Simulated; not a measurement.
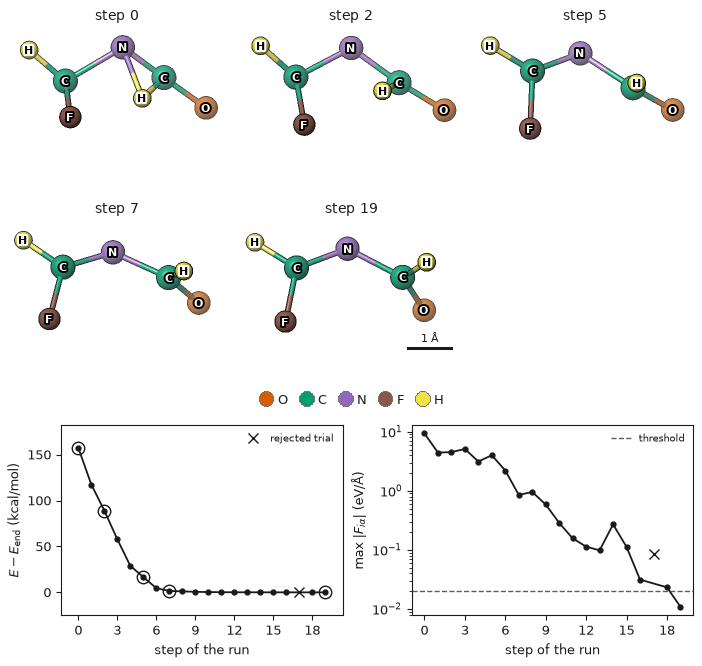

Frames of a relaxation of C2H2FNO, marked on the history of the run. A ball-and-stick model, seen from a free direction.

The run was meant to prepare an end point of a later path (hydrogen shift) calculation, from a guessed geometry; whether the relaxed structure still is that end point isn't judged here.

Computed with an electronic-structure code, RKS PBE-D4/def2-SVP.

The input:
```yaml
crystal:
  periodic: [false, false, false]
  atoms:
    - { symbol: O, position_ang: [-0.5059, -2.3042, -0.6468] }
    - { symbol: C, position_ang: [-0.409, -1.3522, 0.0691] }
    - { symbol: "N", position_ang: [-0.2688, -0.4485, 0.7877] }
    - { symbol: C, position_ang: [0.3186, 0.7504, 0.1125] }
    - { symbol: F, position_ang: [-0.6883, 1.1538, -0.7927] }
    - { symbol: H, position_ang: [-0.93571, -0.54089, -0.43334] }
    - { symbol: H, position_ang: [0.4274, 1.5479, 0.843] }
basis:
  gaussian: { orbitals: def2-SVP }
hamiltonian:
  xc: pbe
  dispersion: d4
relax:
  f_tol: 0.02
  max_steps: 50
```

Run as
```bash
dft run input.yaml --threads 1 --pin off --max-ram 2048MiB --backend cpu --events-out ev --progress --plain --runs-dir out
```

Q: Describe the path.

A: The largest move after the best rigid fit is that of H6, 1.35 Å. By element the largest moves are H 1.35 Å, F 0.64 Å, O 0.50 Å, C 0.34 Å, N 0.28 Å. Among the contacts that change: N3–H6 1.394 → 2.094 Å, N3–C4 1.496 → 1.256 Å, C2–N3 1.163 → 1.400 Å, C4–F5 1.413 → 1.345 Å. Among the angles between lasting bonds that change: O1–C2–N3 177.3° → 124.8°, N3–C2–H6 76.4° → 111.3°, N3–C4–F5 103.8° → 124.4°. Over 18 accepted moves (19 points after the start) the energy falls by 157.4 kcal/mol. Largest force component: 9.4 eV/Å at the start, 0.011 eV/Å at the end. The line search rejected the trial step at point 17 of the run, counted from 0. From step 0 to 2: H6 moves most (0.39 Å), energy −68.3 kcal/mol. From step 2 to 5: H6 moves most (0.55 Å), energy −72.5 kcal/mol. From step 5 to 7: H6 moves most (0.33 Å), energy −15.1 kcal/mol. From step 7 to 19: O and H atoms move most (0.23 Å), energy −1.53 kcal/mol.

```
step  E − E(0), kcal/mol  largest force component, eV/Å      note
   0                0.00                         9.3743          
   1              -39.97                         4.4371          
   2              -68.27                         4.5165          
   3              -99.55                         5.1108          
   4             -128.49                         3.1305          
   5             -140.74                         4.0054          
   6             -152.81                         2.2049          
   7             -155.83                         0.8520          
   8             -156.29                         0.9545          
   9             -156.80                         0.5861          
  10             -157.04                         0.2857          
  11             -157.20                         0.1563          
  12             -157.26                         0.1134          
  13             -157.32                         0.0978          
  14             -157.33                         0.2695          
  15             -157.36                         0.1119          
  16             -157.36                         0.0313          
  17             -157.36                         0.0839  rejected
  18             -157.36                         0.0231          
  19             -157.37                         0.0108
```

Cost: the PBE-D4/def2-SVP relaxation behind this (7 atoms in its input) took 85 s (wall time) on one thread of Intel Xeon Platinum 8259CL (Skylake/Cascade Lake), with a peak memory of 0.16 GiB. The host was shared, so the time is rough. The program was a development build.
